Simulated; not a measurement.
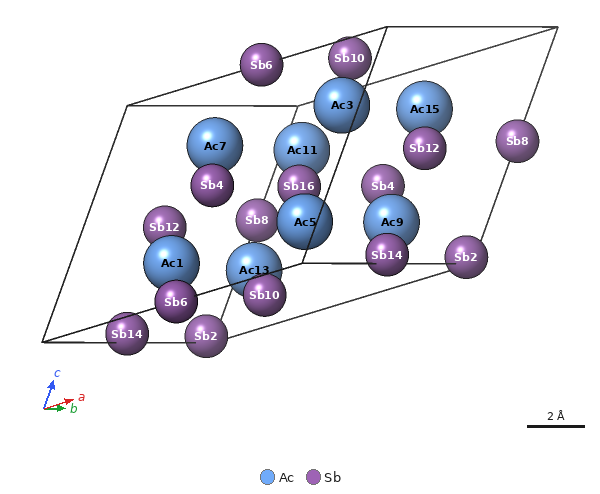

Figure 1. The structure as given in the input (spheres-only view of the cell of the calculation, set on other vectors, seen at an oblique angle; atoms are numbered from 1 in the order of the input).

## Run report: AcSb, geometry relaxation (part 1 of 3)

- system: AcSb (16 atoms in the cell)
- method: DFT PBE, scalar-relativistic, plane waves, PAW, no spin polarisation

The structure was built on a prototype by a generator; it need not be a known phase. It belongs to a series of runs on one base structure; here: atoms moved at random (sigma 0.15 Å), then relaxed at fixed volume. Figures and captions count atoms from 1; the log counts them from 0 in places.

Input:
```yaml
crystal:
  lattice:
    - [0.0, 6.7912563474, 6.7912563474]
    - [6.7912563474, 0.0, 6.7912563474]
    - [6.7912563474, 6.7912563474, 0.0]
  atoms:
    - { symbol: Ac, position: [0.2496170555, 0.2482529593, 0.2498309958] }
    - { symbol: Sb, position: [-0.0349268687, 0.0146644033, 0.0319157784] }
    - { symbol: Ac, position: [0.2557858281, 0.2511544064, 0.7557532384] }
    - { symbol: Sb, position: [-0.0130208178, 0.0162983438, 0.4957880898] }
    - { symbol: Ac, position: [0.2495708322, 0.7319583811, 0.2560467709] }
    - { symbol: Sb, position: [0.0325071788, 0.4668444522, 0.0083905523] }
    - { symbol: Ac, position: [0.2158786096, 0.7649134075, 0.7380892411] }
    - { symbol: Sb, position: [-0.0320004534, 0.4967745248, 0.5087658496] }
    - { symbol: Ac, position: [0.7474451969, 0.2295307347, 0.2519380411] }
    - { symbol: Sb, position: [0.5002011841, -0.0471984671, 0.0280872591] }
    - { symbol: Ac, position: [0.7819441168, 0.2408086286, 0.7307420008] }
    - { symbol: Sb, position: [0.4978303816, 0.0259963588, 0.4920407724] }
    - { symbol: Ac, position: [0.7615912089, 0.7716408068, 0.2245949484] }
    - { symbol: Sb, position: [0.4889287096, 0.4775996812, 0.039829307] }
    - { symbol: Ac, position: [0.7467261809, 0.7746350095, 0.7407908273] }
    - { symbol: Sb, position: [0.5023369386, 0.5067242976, 0.493572262] }
basis:
  ecutwfc: 600
  ecutrho_ratio: 5
kpoints:
  mp_grid: { grid: [3, 3, 3] }
hamiltonian:
  xc: pbe
scf:
  occupations: { method: gaussian, width: 0.05 }
output:
  forces: true
  stress: true
  eigenvalues: true
relax:
  f_tol: 0.02
  max_steps: 80
  cell: { stress_tol: 0.2, fix: [volume] }
```

Hardware: 2 threads of Arm Neoverse V1, 24 GiB of memory available, shared host.

Launch command:
```bash
dft run input.yaml --threads 2 --pin off --max-ram 3072MiB --backend cpu --events-out ev --progress --plain --runs-dir out
```

Output:
```
Engine: dft, aarch64-unknown-linux-gnu
Pseudopotentials: kind: paw
Pseudopotential: Ac, paw, valence charge 21, recommended cutoff 590 eV (normal), Ac.paw
Pseudopotential: Sb, paw, valence charge 15, recommended cutoff 420 eV (normal), Sb.paw
Functional definition: PBE
  parameter kappa = 0.804
  parameter beta = 0.06672455060314922
  exchange = pbe_x(kappa = kappa, mu = beta*pi^2/3)
  correlation = pbe_c(beta = beta)
Crystal: 16 atoms, lattice volume = 626.441 Å³
Basis set: ecut = 600 eV, 20827 PW (Γ), exchange–correlation on 180×180×180 points (8 copies of the dense FFT grid, shifted against one another)
Bands: 173, of which v1, the nominal top of the filled ones, is band 144 counted from 1 (143 counted from 0)
Symmetry: 1 space group operations
Space group: P1 (ITA 1), of the structure as read, at distance tolerance 8.6e-5 Å
k-points: 14 of 27 (time reversal used)
Non-local potential: Ac, projectors of the file, l = 0: 3, l = 1: 3, l = 2: 3, l = 3: 3
Non-local potential: Sb, projectors of the file, l = 0: 2, l = 1: 2, l = 2: 2, l = 3: 2
PAW form: soft (Blöchl's): semilocal exchange-correlation on the pseudo side does not see the compensation charge
PAW one-centre angular grid: Ac, 590 points (default); XC on 64 Gauss nodes
PAW one-centre angular grid: Sb, 590 points (default); XC on 64 Gauss nodes
Initial density: superposition of atomic densities (chi_scale 0.1, normalization cell, long waves kept (reshape's long-wave potential 0.02 eV rms))
Initial wavefunctions: pseudopotential atomic-orbital guess
Functional: x = pbe(κ = 0.804, μ = 0.2195149727645171), c = pbe(β = 0.06672455060314922)
SCF iter   1: F=—  HF=-180174.959591 eV  |F-HF|=—  |Δ(HF+E_count)|=         —  Δρ=3.76e-2  dr2=1.61e1  ethr=3.10e-3  ⟨swp⟩=12.1  Hψ=19217  notcnv=0  defer=141
preconditioner: auto → Resta (q_TF=auto, 2.397 Å⁻¹)  ε∞=6.0  [insulator: Δε(μ)=0.091 eV  Ē_g=5.309 eV  σ=0.050 eV  W_gap=0.79  n_scr=136 (ndim 8)  ℏωp=11.9 eV  f_vac=0.000  D(μ)=1.08/eV (n_scr^D=0)  ε∞_Penn≈6.0]
the mixing steps aren't corrected for partly filled atomic shells, since the memory limit or a GPU had no room for it. The iterations and, of several solutions, the one reached can differ
SCF iter   2: F=—  HF=-180170.151063 eV  |F-HF|=—  |Δ(HF+E_count)|=    4.81e0  Δρ=1.65e-2  dr2=2.68e0  ethr=3.10e-3  ⟨swp⟩=4.4  Hψ=6908  notcnv=0  defer=317
SCF iter   3: F=—  HF=-180169.488651 eV  |F-HF|=—  |Δ(HF+E_count)|=   6.62e-1  Δρ=5.73e-3  dr2=2.45e-1  ethr=9.29e-4  ⟨swp⟩=3.9  Hψ=6429  notcnv=0  defer=317
SCF iter   4: F=—  HF=-180169.494986 eV  |F-HF|=—  |Δ(HF+E_count)|=   6.33e-3  Δρ=1.31e-3  dr2=1.90e-2  ethr=8.51e-5  ⟨swp⟩=3.6  Hψ=5090  notcnv=0  defer=317
SCF iter   5: F=—  HF=-180169.498259 eV  |F-HF|=—  |Δ(HF+E_count)|=   3.27e-3  Δρ=3.28e-4  dr2=8.92e-4  ethr=6.60e-6  ⟨swp⟩=2.0  Hψ=4664  notcnv=0  defer=317
SCF iter   6: F=—  HF=-180169.498734 eV  |F-HF|=—  |Δ(HF+E_count)|=   4.75e-4  Δρ=1.03e-4  dr2=1.01e-4  ethr=3.10e-7  ⟨swp⟩=3.0  Hψ=5985  notcnv=0  defer=317
SCF iter   7: F=—  HF=-180169.498786 eV  |F-HF|=—  |Δ(HF+E_count)|=   5.22e-5  Δρ=3.87e-5  dr2=1.32e-5  ethr=3.50e-8  ⟨swp⟩=3.0  Hψ=5748  notcnv=0  defer=317
SCF iter   8: F=—  HF=-180169.498791 eV  |F-HF|=—  |Δ(HF+E_count)|=   4.59e-6  Δρ=7.24e-6  dr2=3.69e-7  ethr=4.57e-9  ⟨swp⟩=2.0  Hψ=6188  notcnv=0  defer=317
SCF iter   9: F=-180169.498791 eV  HF=-180169.498791 eV  |F-HF|=4.37e-9  |Δ(HF+E_count)|=   3.20e-7  Δρ=2.32e-6  dr2=3.93e-8  ethr=3.47e-11  ⟨swp⟩=30.7  Hψ=21386  notcnv=0
SCF 1 converged in 9 iterations: F = -180169.498791 eV  dr2 = 3.93e-8
  greatest PAW one-centre occupation: 0.995 electrons in one spin orbital (limit 2), on the Sb atom at site 1 (counted from 0), in its partial waves of l = 2
relax step   1: F+E_penalty+E_count = -180169.49879128 eV  Δ(F+E_penalty+E_count) = +0.000e0 eV  max|allowed force component| = 2.381e0 eV/Å  Δτ_max = 0.0000 Å  P = +1.957 GPa  Ω = 626.441 Å³  fix = [volume]  reactions: volume +1.957 GPa  (9 SCF iters, dr2 threshold 1.00e-7 eV, accepted)
Basis set: ecut = 600 eV, 20851 PW (Γ), exchange–correlation on 180×180×180 points (8 copies of the dense FFT grid, shifted against one another)
Initial density: handed on by an earlier stage of this run
Initial wavefunctions: those handed on with the density
iter 1 solved again at ethr=2.49e-4 eV; its pass at ethr=3.10e-3 eV (dr2=7.18e-1 eV) is discarded
SCF iter   1: F=—  HF=-180171.677146 eV  |F-HF|=—  |Δ(HF+E_count)|=         —  Δρ=8.47e-3  dr2=7.19e-1  ethr=2.49e-4  ⟨swp⟩=9.7  Hψ=20128  notcnv=0  defer=24
preconditioner: auto → Resta (q_TF=auto, 2.397 Å⁻¹)  ε∞=3.1  [insulator: Δε(μ)=0.149 eV  Ē_g=10.955 eV  σ=0.050 eV  W_gap=0.97  n_scr=136 (ndim 8)  ℏωp=15.7 eV  f_vac=0.000  D(μ)=0.18/eV (n_scr^D=0)  ε∞_Penn≈3.1]
the mixing steps aren't corrected for partly filled atomic shells, since the memory limit or a GPU had no room for it. The iterations and, of several solutions, the one reached can differ
SCF iter   2: F=—  HF=-180171.510440 eV  |F-HF|=—  |Δ(HF+E_count)|=   1.67e-1  Δρ=3.78e-3  dr2=8.09e-2  ethr=2.49e-4  ⟨swp⟩=3.2  Hψ=6290  notcnv=0  defer=334
SCF iter   3: F=—  HF=-180171.496307 eV  |F-HF|=—  |Δ(HF+E_count)|=   1.41e-2  Δρ=1.11e-3  dr2=6.01e-3  ethr=2.81e-5  ⟨swp⟩=2.1  Hψ=5159  notcnv=0  defer=334
SCF iter   4: F=—  HF=-180171.496814 eV  |F-HF|=—  |Δ(HF+E_count)|=   5.07e-4  Δρ=2.46e-4  dr2=7.23e-4  ethr=2.09e-6  ⟨swp⟩=2.7  Hψ=5154  notcnv=0  defer=334
SCF iter   5: F=—  HF=-180171.497576 eV  |F-HF|=—  |Δ(HF+E_count)|=   7.63e-4  Δρ=8.54e-5  dr2=1.25e-4  ethr=2.51e-7  ⟨swp⟩=2.9  Hψ=5982  notcnv=0  defer=334
SCF iter   6: F=—  HF=-180171.497587 eV  |F-HF|=—  |Δ(HF+E_count)|=   1.03e-5  Δρ=3.10e-5  dr2=1.24e-5  ethr=4.34e-8  ⟨swp⟩=2.8  Hψ=5103  notcnv=0  defer=334
SCF iter   7: F=-180171.497589 eV  HF=-180171.497589 eV  |F-HF|=2.15e-7  |Δ(HF+E_count)|=   2.08e-6  Δρ=9.60e-6  dr2=7.06e-7  ethr=5.56e-10  ⟨swp⟩=29.9  Hψ=20714  notcnv=0
SCF 2 converged in 7 iterations: F = -180171.497589 eV  dr2 = 7.06e-7
  greatest PAW one-centre occupation: 0.995 electrons in one spin orbital (limit 2), on the Sb atom at site 13 (counted from 0), in its partial waves of l = 2
relax step   2: F+E_penalty+E_count = -180171.49758909 eV  Δ(F+E_penalty+E_count) = -1.999e0 eV  max|allowed force component| = 7.726e-1 eV/Å  Δτ_max = 0.1950 Å  P = +0.534 GPa  Ω = 626.441 Å³  energy of the carried Pulay correction = -5.509e-18 eV  fix = [volume]  reactions: volume +0.534 GPa  (7 SCF iters, dr2 threshold 1.60e-6 eV, accepted)
Basis set: ecut = 600 eV, 20855 PW (Γ), exchange–correlation on 180×180×180 points (8 copies of the dense FFT grid, shifted against one another)
iter 1 solved again at ethr=1.92e-4 eV; its pass at ethr=3.10e-3 eV (dr2=5.52e-1 eV) is discarded
SCF iter   1: F=—  HF=-180172.275170 eV  |F-HF|=—  |Δ(HF+E_count)|=         —  Δρ=7.59e-3  dr2=5.67e-1  ethr=1.92e-4  ⟨swp⟩=8.4  Hψ=19593  notcnv=0  defer=25
preconditioner: auto → Resta (q_TF=auto, 2.397 Å⁻¹)  ε∞=3.0  [insulator: Δε(μ)=0.195 eV  Ē_g=10.973 eV  σ=0.050 eV  W_gap=0.99  n_scr=136 (ndim 8)  ℏωp=15.7 eV  f_vac=0.000  D(μ)=0.05/eV (n_scr^D=0)  ε∞_Penn≈3.0]
the mixing steps aren't corrected for partly filled atomic shells, since the memory limit or a GPU had no room for it. The iterations and, of several solutions, the one reached can differ
SCF iter   2: F=—  HF=-180172.144175 eV  |F-HF|=—  |Δ(HF+E_count)|=   1.31e-1  Δρ=3.37e-3  dr2=6.23e-2  ethr=1.92e-4  ⟨swp⟩=5.8  Hψ=6769  notcnv=0  defer=178
SCF iter   3: F=—  HF=-180172.133566 eV  |F-HF|=—  |Δ(HF+E_count)|=   1.06e-2  Δρ=1.13e-3  dr2=6.71e-3  ethr=2.16e-5  ⟨swp⟩=2.3  Hψ=5813  notcnv=0  defer=180
SCF iter   4: F=—  HF=-180172.133690 eV  |F-HF|=—  |Δ(HF+E_count)|=   1.24e-4  Δρ=2.18e-4  dr2=4.78e-4  ethr=2.33e-6  ⟨swp⟩=2.6  Hψ=5343  notcnv=0  defer=180
SCF iter   5: F=—  HF=-180172.134453 eV  |F-HF|=—  |Δ(HF+E_count)|=   7.62e-4  Δρ=7.00e-5  dr2=7.80e-5  ethr=1.66e-7  ⟨swp⟩=3.0  Hψ=6811  notcnv=0  defer=180
SCF iter   6: F=—  HF=-180172.134460 eV  |F-HF|=—  |Δ(HF+E_count)|=   7.05e-6  Δρ=2.66e-5  dr2=1.17e-5  ethr=2.71e-8  ⟨swp⟩=2.6  Hψ=5124  notcnv=0  defer=180
SCF iter   7: F=-180172.134461 eV  HF=-180172.134461 eV  |F-HF|=2.83e-7  |Δ(HF+E_count)|=   8.94e-7  Δρ=8.10e-6  dr2=3.95e-7  ethr=5.56e-10  ⟨swp⟩=29.7  Hψ=23452  notcnv=0
SCF 3 converged in 7 iterations: F = -180172.134461 eV  dr2 = 3.95e-7
  greatest PAW one-centre occupation: 0.995 electrons in one spin orbital (limit 2), on the Sb atom at site 7 (counted from 0), in its partial waves of l = 2
relax step   3: F+E_penalty+E_count = -180172.13446090 eV  Δ(F+E_penalty+E_count) = -6.369e-1 eV  max|allowed force component| = 1.778e-1 eV/Å  Δτ_max = 0.2000 Å  P = +0.043 GPa  Ω = 626.441 Å³  fix = [volume]  reactions: volume +0.043 GPa  (7 SCF iters, dr2 threshold 1.60e-6 eV, accepted)
Basis set: ecut = 600 eV, 20841 PW (Γ), exchange–correlation on 180×180×180 points (8 copies of the dense FFT grid, shifted against one another)
iter 1 solved again at ethr=1.42e-5 eV; its pass at ethr=3.10e-3 eV (dr2=4.08e-2 eV) is discarded
SCF iter   1: F=—  HF=-180172.182308 eV  |F-HF|=—  |Δ(HF+E_count)|=         —  Δρ=2.27e-3  dr2=4.98e-2  ethr=1.42e-5  ⟨swp⟩=7.8  Hψ=19399  notcnv=0  defer=14
preconditioner: auto → Resta (q_TF=auto, 2.397 Å⁻¹)  ε∞=3.0  [insulator: Δε(μ)=0.209 eV  Ē_g=10.977 eV  σ=0.050 eV  W_gap=1.00  n_scr=136 (ndim 8)  ℏωp=15.7 eV  f_vac=0.000  D(μ)=0.06/eV (n_scr^D=0)  ε∞_Penn≈3.0]
the mixing steps aren't corrected for partly filled atomic shells, since the memory limit or a GPU had no room for it. The iterations and, of several solutions, the one reached can differ
SCF iter   2: F=—  HF=-180172.170928 eV  |F-HF|=—  |Δ(HF+E_count)|=   1.14e-2  Δρ=1.02e-3  dr2=5.71e-3  ethr=1.42e-5  ⟨swp⟩=3.4  Hψ=6938  notcnv=0  defer=11
SCF iter   3: F=—  HF=-180172.169941 eV  |F-HF|=—  |Δ(HF+E_count)|=   9.87e-4  Δρ=3.43e-4  dr2=6.55e-4  ethr=1.98e-6  ⟨swp⟩=2.5  Hψ=6198  notcnv=0  defer=10
SCF iter   4: F=—  HF=-180172.170641 eV  |F-HF|=—  |Δ(HF+E_count)|=   7.00e-4  Δρ=6.37e-5  dr2=3.45e-5  ethr=2.27e-7  ⟨swp⟩=2.5  Hψ=5333  notcnv=0  defer=10
SCF iter   5: F=—  HF=-180172.170649 eV  |F-HF|=—  |Δ(HF+E_count)|=   7.56e-6  Δρ=1.92e-5  dr2=3.70e-6  ethr=1.20e-8  ⟨swp⟩=3.0  Hψ=6413  notcnv=0  defer=10
SCF iter   6: F=-180172.170649 eV  HF=-180172.170650 eV  |F-HF|=7.50e-7  |Δ(HF+E_count)|=   1.13e-6  Δρ=6.25e-6  dr2=1.04e-6  ethr=5.56e-10  ⟨swp⟩=36.2  Hψ=19876  notcnv=0
SCF 4 converged in 6 iterations: F = -180172.170649 eV  dr2 = 1.04e-6
  greatest PAW one-centre occupation: 0.995 electrons in one spin orbital (limit 2), on the Sb atom at site 3 (counted from 0), in its partial waves of l = 2
relax step   4: F+E_penalty+E_count = -180172.17064908 eV  Δ(F+E_penalty+E_count) = -3.619e-2 eV  max|allowed force component| = 4.925e-3 eV/Å  Δτ_max = 0.0577 Å  P = +0.013 GPa  Ω = 626.441 Å³  energy of the carried Pulay correction = -1.836e-18 eV  fix = [volume]  reactions: volume +0.013 GPa  (6 SCF iters, dr2 threshold 1.60e-6 eV, accepted)
Initial wavefunctions: pseudopotential atomic-orbital guess (no wavefunctions were taken with the density)
iter 1 solved again at ethr=3.21e-7 eV; its pass at ethr=3.10e-3 eV (dr2=9.26e-4 eV) is discarded
SCF iter   1: F=—  HF=-180172.169833 eV  |F-HF|=—  |Δ(HF+E_count)|=         —  Δρ=2.94e-5  dr2=1.10e-6  ethr=3.21e-7  ⟨swp⟩=7.5  Hψ=28802  notcnv=0  defer=4
preconditioner: auto → Resta (q_TF=auto, 2.397 Å⁻¹)  ε∞=3.0  [insulator: Δε(μ)=0.211 eV  Ē_g=10.980 eV  σ=0.050 eV  W_gap=1.00  n_scr=136 (ndim 8)  ℏωp=15.7 eV  f_vac=0.000  D(μ)=0.06/eV (n_scr^D=0)  ε∞_Penn≈3.0]
SCF iter   2: F=—  HF=-180172.170618 eV  |F-HF|=—  |Δ(HF+E_count)|=   7.86e-4  Δρ=1.47e-5  dr2=9.09e-8  ethr=3.83e-10  ⟨swp⟩=3.1  Hψ=7667  notcnv=0  defer=1
SCF iter   3: F=—  HF=-180172.170643 eV  |F-HF|=—  |Δ(HF+E_count)|=   2.44e-5  Δρ=7.44e-6  dr2=2.81e-8  ethr=3.16e-11  ⟨swp⟩=2.0  Hψ=5140  notcnv=0  defer=1
SCF iter   4: F=-180172.170651 eV  HF=-180172.170651 eV  |F-HF|=2.30e-7  |Δ(HF+E_count)|=   7.91e-6  Δρ=1.33e-6  dr2=2.50e-9  ethr=1.00e-12  ⟨swp⟩=51.9  Hψ=23033  notcnv=0
the search or the solves at the SCF's close seem to have found levels that the self-consistency loop had missed (the run counts 1). By its estimate they hold under 1e-12 electrons; where the run keeps them, the occupations were computed again with them
SCF 5 converged in 4 iterations: F = -180172.170651 eV  dr2 = 2.50e-9
  greatest PAW one-centre occupation: 0.995 electrons in one spin orbital (limit 2), on the Sb atom at site 9 (counted from 0), in its partial waves of l = 2
relax step   5: F+E_penalty+E_count = -180172.17065088 eV  Δ(F+E_penalty+E_count) = -1.806e-6 eV  max|allowed force component| = 4.938e-3 eV/Å  Δτ_max = 0.0000 Å  P = +0.013 GPa  Ω = 626.441 Å³  fix = [volume]  reactions: volume +0.013 GPa  stress off target by 1.66e-2 GPa on what of the cell is left free  SCF on the basis re-selected at this cell (its energy is not comparable with the rows above)  (4 SCF iters)
```

Time and hardware: the PBE fixed-volume relaxation behind this (16 atoms in its input) took 30 min of wall time on 2 threads of Arm Neoverse V1. The machine was shared, so the time is rough. The program was a development build.
